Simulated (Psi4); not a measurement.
Single-point calculation of SiHCl2OF (charge −1)

SiHCl2OF, charge −1, multiplicity 2, computed with CAM-B3LYP/def2-SVPD, UKS (Psi4 1.11).

The geometry was optimised with CAM-B3LYP/def2-SVPD.

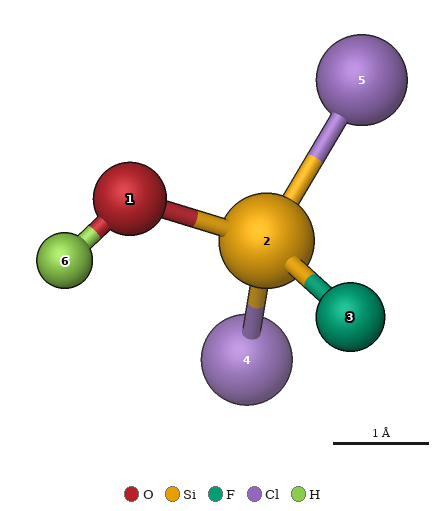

**Figure 1.** The input geometry (ball-and-stick view, seen at a tilt; atoms are numbered from 1 in the order of the input).

Input (cl2fhosi.in):
```
memory 1.6 GB

molecule {
  -1 2
  O
  Si 1 r2
  F 2 r3 1 a3
  Cl 2 r4 3 a4 1 d4
  Cl 2 r5 3 a5 1 d5
  H 1 r6 2 a6 3 d6

  r2 = 1.629604
  r3 = 1.612365
  a3 = 111.10604
  r4 = 2.044224
  a4 = 106.14358
  d4 = -122.11038
  r5 = 2.029919
  a5 = 108.23213
  d5 = 118.19938
  r6 = 0.962276
  a6 = 121.328
  d6 = -71.06403
  units angstrom
  symmetry c1
}

set {
  basis     def2-SVPD
  reference uks
}

energy("cam-b3lyp")
print_variables()
```

Run on 1 thread of AMD EPYC (Zen 3), 192 GiB of memory available, shared host.

Launch command:
```bash
psi4 -i cl2fhosi.in -o cl2fhosi.out -n 1
```

Output:
```
Psi4 1.11 release

   => Loading Basis Set <=

    Name: DEF2-SVPD
    Role: ORBITAL
    Keyword: BASIS

         ---------------------------------------------------------
                                   SCF
                              UKS Reference
                        1 Threads,   1525 MiB Core
         ---------------------------------------------------------

  ==> Geometry <==

    Molecular point group: c1
    Full point group: C1

    Geometry (in Angstrom), charge = -1, multiplicity = 2:

       Center              X                  Y                   Z               Mass
    ------------   -----------------  -----------------  -----------------  -----------------
         O            0.003533305327    -0.261585280089    -1.864352655373    15.994914619570
         SI           0.003533305327    -0.261585280089    -0.234748655373    27.976926534650
         F            0.003533305327    -1.765785708493     0.345856171007    18.998403162730
         CL           1.666766440300     0.644526199699     0.534321749140    34.968852682000
         CL          -1.695638840316     0.658975436810     0.386502608233    34.968852682000
         H            0.781030017969    -0.528327346036    -2.364675183611     1.007825032230

  Running in c1 symmetry.

  Rotational constants: A =      0.09792  B =      0.06395  C =      0.05512 [cm^-1]
  Rotational constants: A =   2935.68392  B =   1917.22250  C =   1652.41469 [MHz]
  Nuclear repulsion =  378.077996572280199

  Charge       = -1
  Multiplicity = 2
  Electrons    = 67
  Nalpha       = 34
  Nbeta        = 33

  ==> Algorithm <==

  SCF Algorithm Type is DF.
  DIIS enabled.
  MOM disabled.
  Fractional occupation disabled.
  Guess Type is SAD.
  Energy threshold   = 1.00e-06
  Density threshold  = 1.00e-06
  Integral threshold = 1.00e-12

  ==> Primary Basis <==

  Basis Set: DEF2-SVPD
    Blend: DEF2-SVPD
    Number of shells: 54
    Number of basis functions: 132
    Number of Cartesian functions: 142
    Spherical Harmonics?: true
    Max angular momentum: 2

  ==> DFT Potential <==

   => LibXC <=

    Version 7.1.2

   => Composite Functional: CAM-B3LYP <=

    CAM-B3LYP Hyb-GGA Exchange-Correlation Functional

    Deriv               =              1
    GGA                 =           TRUE
    Meta                =          FALSE

    Exchange Hybrid     =           TRUE
    MP2 Hybrid          =          FALSE

   => Exchange Functionals <=

    0.3500         Becke 88 [omega = 0.3300]
    0.4600   Short-range recipe for B88 functional - erf [omega = 0.3300]

   => Exact (HF) Exchange <=

    0.4600            HF,LR [omega = 0.3300]
    0.1900               HF

   => Correlation Functionals <=

    0.1900   Vosko, Wilk & Nusair (VWN5)
    0.8100   Lee, Yang & Parr

   => LibXC Density Thresholds  <==

    XC_HYB_GGA_XC_CAM_B3LYP:  1.00E-14

   => Molecular Quadrature <=

    Radial Scheme          =       TREUTLER
    Pruning Scheme         =           NONE
    Nuclear Scheme         =       TREUTLER

    Blocking Scheme        =         OCTREE
    BS radius alpha        =              1
    Pruning alpha          =              1
    Radial Points          =             75
    Spherical Points       =            302
    Total Points           =         130047
    Total Blocks           =           1046
    Max Points             =            256
    Max Functions          =            128
    Weights Tolerance      =       1.00E-15

   => Loading Basis Set <=

    Name: (DEF2-SVPD AUX)
    Role: JKFIT
    Keyword: DF_BASIS_SCF

  ==> Integral Setup <==

  DFHelper Memory: AOs need 0.219 GiB; user supplied 0.715 GiB.
  SCF_SUBTYPE=INCORE selected. In-core MEM_DF algorithm will be used.
  Using in-core AOs.

  ==> MemDFJK: Density-Fitted J/K Matrices <==

    J tasked:                   Yes
    K tasked:                   Yes
    wK tasked:                  Yes
    Omega:                3.300E-01
    Memory [MiB]:               732
    Algorithm:                 Core
    Schwarz Cutoff:           1E-12
    Mask sparsity (%):       1.4463
    Fitting Condition:        1E-10

   => Auxiliary Basis Set <=

  Basis Set: (DEF2-SVPD AUX)
    Blend: DEF2-UNIVERSAL-JKFIT
    Number of shells: 170
    Number of basis functions: 556
    Number of Cartesian functions: 671
    Spherical Harmonics?: true
    Max angular momentum: 4

  Cached 100.0% of DFT collocation blocks in 0.403 [GiB].

  Minimum eigenvalue in the overlap matrix is 5.5741887312E-04.
  Reciprocal condition number of the overlap matrix is 6.9211753008E-05.
    Using symmetric orthogonalization.

  ==> Pre-Iterations <==

  SCF Guess: Superposition of Atomic Densities via on-the-fly atomic UHF (no occupation information).

   -------------------------
    Irrep   Nso     Nmo
   -------------------------
     A        132     132
   -------------------------
    Total     132     132
   -------------------------

  ==> Iterations <==

                           Total Energy        Delta E     RMS |[F,P]|

   @DF-UKS iter SAD: -1384.98346473363131   -1.38498e+03   0.00000e+00
   @DF-UKS iter   1: -1384.95870443756485    2.47603e-02   6.20804e-03 ADIIS/DIIS
   @DF-UKS iter   2: -1384.75033633417979    2.08368e-01   8.71968e-03 ADIIS/DIIS
   @DF-UKS iter   3: -1385.24192035862052   -4.91584e-01   7.80315e-04 ADIIS/DIIS
   @DF-UKS iter   4: -1385.24738759066531   -5.46723e-03   3.13133e-04 ADIIS/DIIS
   @DF-UKS iter   5: -1385.24882874415539   -1.44115e-03   1.48018e-04 ADIIS/DIIS
   @DF-UKS iter   6: -1385.24924513033898   -4.16386e-04   6.51968e-05 DIIS
   @DF-UKS iter   7: -1385.24953844284050   -2.93313e-04   2.06963e-05 DIIS
   @DF-UKS iter   8: -1385.24958959383412   -5.11510e-05   1.05583e-05 DIIS
   @DF-UKS iter   9: -1385.24959936681944   -9.77299e-06   4.59978e-06 DIIS
   @DF-UKS iter  10: -1385.24960282247093   -3.45565e-06   2.94014e-06 DIIS
   @DF-UKS iter  11: -1385.24960353083543   -7.08364e-07   1.16171e-06 DIIS
   @DF-UKS iter  12: -1385.24960362199045   -9.11550e-08   3.52407e-07 DIIS
  Energy and wave function converged.

  ==> Post-Iterations <==

   Electrons on quadrature grid:
      Nalpha   =   33.9999867217 ; deviation = -1.328e-05
      Nbeta    =   32.9999683894 ; deviation = -3.161e-05
      Ntotal   =   66.9999551111 ; deviation = -4.489e-05

   @Spin Contamination Metric:   6.233660094E-04
   @S^2 Expected:                7.500000000E-01
   @S^2 Observed:                7.506233660E-01
   @S   Expected:                5.000000000E-01
   @S   Observed:                5.000000000E-01

    Orbital Energies [Eh]
    ---------------------

    Alpha Occupied:

       1A   -101.451503     2A   -101.446024     3A    -66.172829
       4A    -24.630140     5A    -19.079210     6A     -9.405229
       7A     -9.399609     8A     -7.172754     9A     -7.167043
      10A     -7.166524    11A     -7.166448    12A     -7.160943
      13A     -7.160808    14A     -5.323675    15A     -3.687385
      16A     -3.687042    17A     -3.685664    18A     -1.118629
      19A     -0.942498    20A     -0.793433    21A     -0.771461
      22A     -0.512957    23A     -0.452231    24A     -0.400716
      25A     -0.397761    26A     -0.367449    27A     -0.335757
      28A     -0.302011    29A     -0.291604    30A     -0.282338
      31A     -0.263489    32A     -0.254661    33A     -0.248821
      34A      0.051374

    Alpha Virtual:

      35A      0.161172    36A      0.173664    37A      0.196422
      38A      0.204736    39A      0.219000    40A      0.224832
      41A      0.233229    42A      0.236664    43A      0.246563
      44A      0.262864    45A      0.265889    46A      0.278631
      47A      0.283640    48A      0.293550    49A      0.322736
      50A      0.346308    51A      0.352726    52A      0.354172
      53A      0.362448    54A      0.395324    55A      0.406543
      56A      0.415374    57A      0.430409    58A      0.439685
      59A      0.456287    60A      0.459948    61A      0.466400
      62A      0.477455    63A      0.499160    64A      0.513378
      65A      0.518067    66A      0.520145    67A      0.541977
      68A      0.549244    69A      0.561230    70A      0.574490
      71A      0.588985    72A      0.593677    73A      0.609662
      74A      0.667848    75A      0.717632    76A      0.743245
      77A      0.745114    78A      0.761983    79A      0.780157
      80A      0.800122    81A      0.831923    82A      0.847256
      83A      0.876212    84A      0.896234    85A      0.935725
      86A      0.976235    87A      0.996744    88A      1.043968
      89A      1.069692    90A      1.074648    91A      1.094737
      92A      1.095483    93A      1.131125    94A      1.147713
      95A      1.182074    96A      1.187575    97A      1.195087
      98A      1.196430    99A      1.206604   100A      1.240476
     101A      1.247917   102A      1.261696   103A      1.286829
     104A      1.349357   105A      1.386141   106A      1.412117
     107A      1.432757   108A      1.474603   109A      1.530109
     110A      1.572325   111A      1.608762   112A      1.675311
     113A      1.695141   114A      1.820508   115A      1.884856
     116A      1.936373   117A      1.973477   118A      2.036249
     119A      2.058086   120A      2.252570   121A      2.343562
     122A      2.523967   123A      3.088968   124A      3.138892
     125A      3.238242   126A      3.414280   127A      3.554868
     128A      3.567973   129A      3.588465   130A      3.598942
     131A      3.779162   132A      4.067087

    Beta Occupied:

       1A   -101.450949     2A   -101.445457     3A    -66.171949
       4A    -24.629196     5A    -19.076683     6A     -9.404517
       7A     -9.398857     8A     -7.171802     9A     -7.166178
      10A     -7.166033    11A     -7.165952    12A     -7.160425
      13A     -7.160273    14A     -5.322266    15A     -3.686396
      16A     -3.685996    17A     -3.684696    18A     -1.116484
      19A     -0.937025    20A     -0.790111    21A     -0.768276
      22A     -0.509197    23A     -0.450172    24A     -0.398503
      25A     -0.396488    26A     -0.365561    27A     -0.333306
      28A     -0.299173    29A     -0.289058    30A     -0.280081
      31A     -0.262031    32A     -0.253067    33A     -0.247289

    Beta Virtual:

      34A      0.140022    35A      0.172743    36A      0.180896
      37A      0.197025    38A      0.203640    39A      0.215802
      40A      0.224629    41A      0.232618    42A      0.240674
      43A      0.248841    44A      0.264873    45A      0.267130
      46A      0.279106    47A      0.284832    48A      0.291792
      49A      0.320463    50A      0.344548    51A      0.350253
      52A      0.351880    53A      0.360430    54A      0.394103
      55A      0.402329    56A      0.413712    57A      0.426926
      58A      0.438830    59A      0.455205    60A      0.459369
      61A      0.465978    62A      0.476429    63A      0.498520
      64A      0.513671    65A      0.517537    66A      0.518753
      67A      0.540615    68A      0.547891    69A      0.559949
      70A      0.573565    71A      0.587662    72A      0.593319
      73A      0.608551    74A      0.667484    75A      0.716937
      76A      0.742555    77A      0.744611    78A      0.761829
      79A      0.780260    80A      0.799988    81A      0.831268
      82A      0.847303    83A      0.875890    84A      0.896170
      85A      0.935224    86A      0.976606    87A      0.997525
      88A      1.044028    89A      1.070077    90A      1.074692
      91A      1.094513    92A      1.095789    93A      1.132269
      94A      1.148889    95A      1.182712    96A      1.188295
      97A      1.195674    98A      1.196982    99A      1.206796
     100A      1.242405   101A      1.249128   102A      1.262941
     103A      1.288022   104A      1.350498   105A      1.388359
     106A      1.413213   107A      1.434619   108A      1.475097
     109A      1.529910   110A      1.572534   111A      1.609218
     112A      1.675564   113A      1.695950   114A      1.820745
     115A      1.885084   116A      1.936696   117A      1.973213
     118A      2.036642   119A      2.060629   120A      2.255517
     121A      2.345104   122A      2.531020   123A      3.091338
     124A      3.142193   125A      3.240833   126A      3.416520
     127A      3.555129   128A      3.568543   129A      3.588999
     130A      3.599827   131A      3.780447   132A      4.070686

    Final Occupation by Irrep:
              A
    DOCC [    33 ]
    SOCC [     1 ]
    NA   [    34 ]
    NB   [    33 ]

  @DF-UKS Final Energy: -1385.24960362199045

   => Energetics <=

    Nuclear Repulsion Energy =            378.0779965722801990
    One-Electron Energy =               -2678.3681042892676487
    Two-Electron Energy =                 988.8267202775132318
    DFT Exchange-Correlation Energy =     -73.7862161825165686
    Empirical Dispersion Energy =           0.0000000000000000
    VV10 Nonlocal Energy =                  0.0000000000000000
    Total Energy =                      -1385.2496036219904454

  UHF NO Occupations:
  HONO-2 :   32  A 1.9999238
  HONO-1 :   33  A 1.9998692
  HONO-0 :   34  A 1.0000000
  LUNO+0 :   35  A 0.0001308
  LUNO+1 :   36  A 0.0000762
  LUNO+2 :   37  A 0.0000412
  LUNO+3 :   38  A 0.0000239

Computation Completed

Properties will be evaluated at   0.000000,   0.000000,   0.000000 [a0]

Properties computed using the SCF density matrix

 Multipole Moments:

 ------------------------------------------------------------------------------------
     Multipole            Electronic (a.u.)      Nuclear  (a.u.)        Total (a.u.)
 ------------------------------------------------------------------------------------

 L = 1.  Multiply by 2.5417464519 to convert [e a0] to [Debye]
 Dipole X            :         -1.0785349            0.7553834           -0.3231515
 Dipole Y            :          0.1186024           -0.0297576            0.0888448
 Dipole Z            :          4.3777361           -3.4001048            0.9776313
 Magnitude           :                                                    1.0334811

 ------------------------------------------------------------------------------------

	total time  =         25 seconds =       0.42 minutes

  Variable Map:
  ----------------------------------------------------------------------------
  "CURRENT ENERGY"              =>   -1385.249603621990
  "CURRENT REFERENCE ENERGY"    =>   -1385.249603621990
  "DD SOLVATION ENERGY"         =>       0.000000000000
  "DFT FUNCTIONAL TOTAL ENERGY" =>   -1385.249603621990
  "DFT TOTAL ENERGY"            =>   -1385.249603621990
  "DFT VV10 ENERGY"             =>       0.000000000000
  "DFT XC ENERGY"               =>     -73.786216182517
  "GRID ELECTRONS ALPHA"        =>      33.999986721717
  "GRID ELECTRONS BETA"         =>      32.999968389361
  "GRID ELECTRONS TOTAL"        =>      66.999955111077
  "NUCLEAR REPULSION ENERGY"    =>     378.077996572280
  "ONE-ELECTRON ENERGY"         =>   -2678.368104289268
  "PCM POLARIZATION ENERGY"     =>       0.000000000000
  "PE ENERGY"                   =>       0.000000000000
  "SCF ITERATION ENERGY"        =>   -1385.249603621990
  "SCF ITERATIONS"              =>      12.000000000000
  "SCF TOTAL ENERGY"            =>   -1385.249603621990
  "TWO-ELECTRON ENERGY"         =>     988.826720277513
  "XC GRID RADIAL POINTS"       =>      75.000000000000
  "XC GRID SPHERICAL POINTS"    =>     302.000000000000
  "XC GRID TOTAL POINTS"        =>  130047.000000000000

  Array Variable Map:
  ----------------------------------------------------------------------------
  "CURRENT DIPOLE"              =>      -0.323151499206 ... 0.977631275330 1 by 3
  "SCF DIPOLE"                  =>      -0.323151499206 ... 0.977631275330 1 by 3
  "SCF TOTAL ENERGIES"          =>   -1384.983464733631 ... -1385.249603621990 1 by 13

    Psi4 run time: 0:00:24.84
```

Summary:

| quantity | value |
| --- | --- |
| outcome | converged |
| total energy | −1385.249604 hartree |
| basis functions | 132 |
| ⟨S²⟩ | 0.751 |
| wall time | 27 s |
| peak memory | 0.86 GiB |

Remarks:

Further notes kept with the run: unbound anion.
